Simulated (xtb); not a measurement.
# Geometry relaxation, with input and output: AlBrCl2 (part 1 of 2)

System: AlBrCl2.
Method: GFN2-xTB, ALPB solvent water (xtb 6.7.1).

The geometry comes from this level: GFN2-xTB.

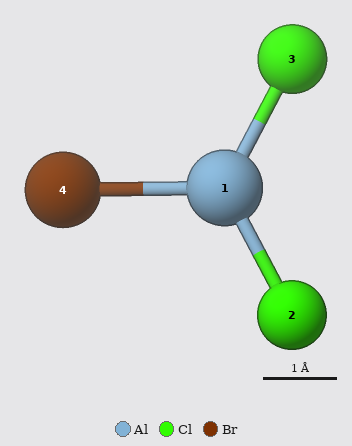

**Figure 1.** The structure as given in the input (ball-and-stick view, seen at a tilt; atoms are numbered from 1 in the order of the input). Sticks mark near contacts. Bond lengths as drawn: Al–Br 2.26 Å and Al–Cl 2.02 Å.

The input (input.xyz)
```
4
AlBrCl2
Al     0.04693000     0.07972000    -0.00070000
Cl     2.06663000    -0.02484000     0.01291000
Cl    -1.00817000     1.80409000    -0.01732000
Br    -1.10539000    -1.85897000     0.00512000
```

Launch command:
```bash
xtb input.xyz -o --chrg 0 --alpb water | tee out.txt
```

What the program printed
```
* xtb version 6.7.1
   ID    Z sym.   atoms
    1   13 Al     1
    2   17 Cl     2, 3
    3   35 Br     4

           -------------------------------------------------
          |                Calculation Setup                |
           -------------------------------------------------

          program call               : xtb input.xyz -o --chrg 0 --alpb water
          coordinate file            : input.xyz
          omp threads                :                     1

           -------------------------------------------------
          |                 G F N 2 - x T B                 |
           -------------------------------------------------

      * Hamiltonian:
        H0-scaling (s, p, d)           1.850000    2.230000    2.230000
        zeta-weighting                 0.500000
      * Dispersion:
        s8                             2.700000
        a1                             0.520000
        a2                             5.000000
        s9                             5.000000
      * Repulsion:
        kExp                           1.500000    1.000000
        rExp                           1.000000
      * Coulomb:
        alpha                          2.000000
        third order                    shell-resolved
        anisotropic                    true
        a3                             3.000000
        a5                             4.000000
        cn-shift                       1.200000
        cn-exp                         4.000000
        max-rad                        5.000000

      * Solvation model:               ALPB
        Solvent                        water
        Parameter file                 internal GFN2-xTB/ALPB
        Dielectric constant                8.0200E+01
        Reference state                gsolv [1 M gas/solution]
        Free energy shift                  1.0808E-03 Eh       6.7819E-01 kcal/mol
        Temperature                        2.9815E+02 K
        Density                            1.0000E+00 kg/L
        Solvent mass                       1.8000E+01 g/mol
        Interaction kernel             P16
        Born radius scaling (c1)           1.4744E+00
        Born radii integrator          GBOBC
        Born offset                        0.0000E+00 a0       0.0000E+00 AA
        H-bond correction              true
        Ion screening                  false
        Surface tension                    1.0000E-05 Eh       1.5569E+01 dyn/cm
        Grid points                               230 per atom

          ...................................................
          :                      SETUP                      :
          :.................................................:
          :  # basis functions                  40          :
          :  # atomic orbitals                  36          :
          :  # shells                           12          :
          :  # electrons                        24          :
          :  max. iterations                   250          :
          :  Hamiltonian                  GFN2-xTB          :
          :  restarted?                      false          :
          :  GBSA solvation                   true          :
          :  PC potential                    false          :
          :  electronic temp.          300.0000000     K    :
          :  accuracy                    1.0000000          :
          :  -> integral cutoff          0.2500000E+02      :
          :  -> integral neglect         0.1000000E-07      :
          :  -> SCF convergence          0.1000000E-05 Eh   :
          :  -> wf. convergence          0.1000000E-03 e    :
          :  Broyden damping             0.4000000          :
          :  net charge                          0          :
          :  unpaired electrons                  0          :
          ...................................................

 iter      E             dE          RMSdq      gap      omega  full diag
   1    -14.4304594 -0.144305E+02  0.218E+01    5.27       0.0  T
   2    -14.4844204 -0.539610E-01  0.133E+01    4.37       1.0  T
   3    -14.4912794 -0.685904E-02  0.445E+00    4.49       1.0  T
   4    -14.4963132 -0.503374E-02  0.159E+00    4.36       1.0  T
   5    -14.4970786 -0.765414E-03  0.145E+00    4.38       1.0  T
   6    -14.4974051 -0.326502E-03  0.813E-01    4.33       1.0  T
   7    -14.4966924  0.712702E-03  0.679E-01    4.51       1.0  T
   8    -14.4966051  0.872663E-04  0.108E+00    4.22       1.0  T
   9    -14.4979438 -0.133863E-02  0.310E-01    4.32       1.0  T
  10    -14.4980668 -0.123082E-03  0.479E-02    4.36       1.0  T
  11    -14.4980688 -0.195952E-05  0.287E-02    4.36       1.7  T
  12    -14.4980684  0.355013E-06  0.312E-02    4.36       1.6  T
  13    -14.4980690 -0.521468E-06  0.449E-03    4.36      11.1  T
  14    -14.4980690 -0.376356E-07  0.238E-03    4.36      21.0  T
  15    -14.4980690 -0.143021E-07  0.187E-03    4.36      26.8  T
  16    -14.4980690 -0.454456E-09  0.166E-03    4.36      30.0  T
  17    -14.4980690 -0.403845E-08  0.572E-04    4.36      87.4  T
  18    -14.4980690 -0.514678E-09  0.197E-04    4.36     254.4  T

   *** convergence criteria satisfied after 18 iterations ***

         #    Occupation            Energy/Eh            Energy/eV
      -------------------------------------------------------------
         1        2.0000           -1.0764607             -29.2920
       ...           ...                  ...                  ...
         6        2.0000           -0.4793207             -13.0430
         7        2.0000           -0.4793037             -13.0425
         8        2.0000           -0.4726913             -12.8626
         9        2.0000           -0.4649089             -12.6508
        10        2.0000           -0.4563165             -12.4170
        11        2.0000           -0.4500044             -12.2452
        12        2.0000           -0.4421784             -12.0323 (HOMO)
        13                         -0.2820165              -7.6741 (LUMO)
        14                         -0.1876764              -5.1069
        15                         -0.0930702              -2.5326
        16                         -0.0899859              -2.4486
        17                         -0.0856213              -2.3299
       ...                                ...                  ...
        36                          1.7073472              46.4593
      -------------------------------------------------------------
                  HL-Gap            0.1601620 Eh            4.3582 eV
             Fermi-level           -0.3620975 Eh           -9.8532 eV

 SCC (total)                   0 d,  0 h,  0 min,  0.006 sec
 SCC setup                      ...        0 min,  0.000 sec (  2.040%)
 Dispersion                     ...        0 min,  0.000 sec (  0.190%)
 classical contributions        ...        0 min,  0.000 sec (  0.085%)
 integral evaluation            ...        0 min,  0.001 sec ( 16.011%)
 iterations                     ...        0 min,  0.004 sec ( 59.566%)
 molecular gradient             ...        0 min,  0.001 sec ( 21.247%)
 printout                       ...        0 min,  0.000 sec (  0.715%)

         :::::::::::::::::::::::::::::::::::::::::::::::::::::
         ::                     SUMMARY                     ::
         :::::::::::::::::::::::::::::::::::::::::::::::::::::
         :: total energy             -14.461541181094 Eh    ::
         :: total w/o Gsasa/hb       -14.461737460026 Eh    ::
         :: gradient norm              0.001611298859 Eh/a0 ::
         :: HOMO-LUMO gap              4.358228624500 eV    ::
         ::.................................................::
         :: SCC energy               -14.498067803142 Eh    ::
         :: -> isotropic ES            0.045048381723 Eh    ::
         :: -> anisotropic ES         -0.001275777747 Eh    ::
         :: -> anisotropic XC         -0.018388924982 Eh    ::
         :: -> dispersion             -0.003737510003 Eh    ::
         :: -> Gsolv                  -0.000437129697 Eh    ::
         ::    -> Gelec               -0.000633408628 Eh    ::
         ::    -> Gsasa               -0.000795210327 Eh    ::
         ::    -> Ghb                 -0.000089270439 Eh    ::
         ::    -> Gshift               0.001080759698 Eh    ::
         :: repulsion energy           0.036526622048 Eh    ::
         :: add. restraining           0.000000000000 Eh    ::
         :: total charge              -0.000000000000 e     ::
         :::::::::::::::::::::::::::::::::::::::::::::::::::::

      -----------------------------------------------------------
     |                   =====================                   |
     |                        A N C O P T                        |
     |                   =====================                   |
     |               Approximate Normal Coordinate               |
     |                Rational Function Optimizer                |
      -----------------------------------------------------------
      -----------------------------------------------------------
     |                   =====================                   |
     |                        A N C O P T                        |
     |                   =====================                   |
     |               Approximate Normal Coordinate               |
     |                Rational Function Optimizer                |
      -----------------------------------------------------------

          ...................................................
          :                      SETUP                      :
          :.................................................:
          :   optimization level            normal          :
          :   max. optcycles                   200          :
          :   ANC micro-cycles                  20          :
          :   degrees of freedom                 6          :
          :.................................................:
          :   RF solver                   davidson          :
          :   write xtbopt.log                true          :
          :   linear?                        false          :
          :   energy convergence         0.5000000E-05 Eh   :
          :   grad. convergence          0.1000000E-02 Eh/α :
          :   maxmium RF displ.          1.0000000          :
          :   Hlow (freq-cutoff)         0.1000000E-01      :
          :   Hmax (freq-cutoff)         5.0000000          :
          :   S6 in model hess.         20.0000000          :
          ...................................................

generating ANC from exact Hessian ...
Using Lindh-Hessian (1995)
 Shifting diagonal of input Hessian by    1.0415929343491412E-002
 Lowest  eigenvalues of input Hessian
    0.010000    0.000000    0.000000    0.000000    0.000000    0.000000
    0.000000    0.013634    0.017313    0.108780    0.290847    0.450808
 Highest eigenvalues
    0.000000    0.013634    0.017313    0.108780    0.290847    0.450808

........................................................................
.............................. CYCLE    1 ..............................
........................................................................

 iter      E             dE          RMSdq      gap      omega  full diag
   1    -14.4980690 -0.144981E+02  0.685E-06    4.36       0.0  T
   2    -14.4980690 -0.444089E-13  0.375E-06    4.36   13340.9  T
   3    -14.4980690 -0.550671E-13  0.147E-06    4.36   34000.6  T
     SCC iter.                  ...        0 min,  0.001 sec
     gradient                   ...        0 min,  0.001 sec
 * total energy  :   -14.4615412 Eh     change       -0.7370460E-10 Eh
   gradient norm :     0.0016105 Eh/α   predicted     0.0000000E+00 (-100.00%)
   displ. norm   :     0.0300712 α      lambda       -0.2158733E-04
   maximum displ.:     0.0244568 α      in ANC's #3, #4, #5, ...

........................................................................
.............................. CYCLE    2 ..............................
........................................................................

 iter      E             dE          RMSdq      gap      omega  full diag
   1    -14.4971931 -0.144972E+02  0.266E-01    4.32       0.0  T
   2    -14.4971957 -0.259573E-05  0.151E-01    4.31       1.0  T
   3    -14.4971966 -0.882267E-06  0.630E-02    4.31       1.0  T
   4    -14.4971969 -0.337052E-06  0.200E-02    4.30       2.5  T
   5    -14.4971971 -0.152171E-06  0.174E-02    4.31       2.9  T
   6    -14.4971972 -0.957467E-07  0.102E-02    4.31       4.9  T
   7    -14.4971973 -0.990855E-07  0.344E-03    4.31      14.5  T
   8    -14.4971973 -0.118769E-07  0.183E-03    4.31      27.3  T
   9    -14.4971973 -0.288421E-08  0.107E-03    4.31      46.6  T
  10    -14.4971973 -0.139718E-08  0.651E-04    4.31      76.8  T
  11    -14.4971973 -0.132763E-09  0.306E-04    4.31     163.7  T
     SCC iter.                  ...        0 min,  0.002 sec
     gradient                   ...        0 min,  0.001 sec
 * total energy  :   -14.4615358 Eh     change        0.5411580E-05 Eh
   gradient norm :     0.0027147 Eh/α   predicted    -0.1079778E-04 (-299.53%)
   displ. norm   :     0.0100210 α      lambda       -0.1992835E-04
   maximum displ.:     0.0072610 α      in ANC's #4, #3, #5, ...

........................................................................
.............................. CYCLE    3 ..............................
........................................................................

 iter      E             dE          RMSdq      gap      omega  full diag
   1    -14.4976160 -0.144976E+02  0.305E-02    4.32       0.0  T
   2    -14.4976168 -0.721308E-06  0.424E-02    4.32       1.2  T
   3    -14.4976168 -0.707503E-07  0.348E-02    4.32       1.4  T
   4    -14.4976169 -0.925075E-07  0.105E-02    4.33       4.8  T
   5    -14.4976169 -0.226129E-07  0.686E-03    4.32       7.3  T
   6    -14.4976170 -0.164577E-07  0.493E-03    4.32      10.1  T
   7    -14.4976170 -0.150728E-07  0.212E-03    4.32      23.6  T
   8    -14.4976170 -0.370036E-08  0.625E-04    4.32      80.0  T
   9    -14.4976170 -0.266906E-09  0.325E-04    4.32     153.7  T
     SCC iter.                  ...        0 min,  0.001 sec
     gradient                   ...        0 min,  0.001 sec
 * total energy  :   -14.4615483 Eh     change       -0.1251764E-04 Eh
   gradient norm :     0.0007879 Eh/α   predicted    -0.9963742E-05 ( -20.40%)
   displ. norm   :     0.0116202 α      lambda       -0.3049352E-05
   maximum displ.:     0.0102965 α      in ANC's #3, #4, #5, ...
```

Time and hardware: the xtb run behind this (4 atoms in its input) took 0.05 s (wall time) on one thread of Intel Xeon 6975P-C (Granite Rapids). The host was shared with other jobs.
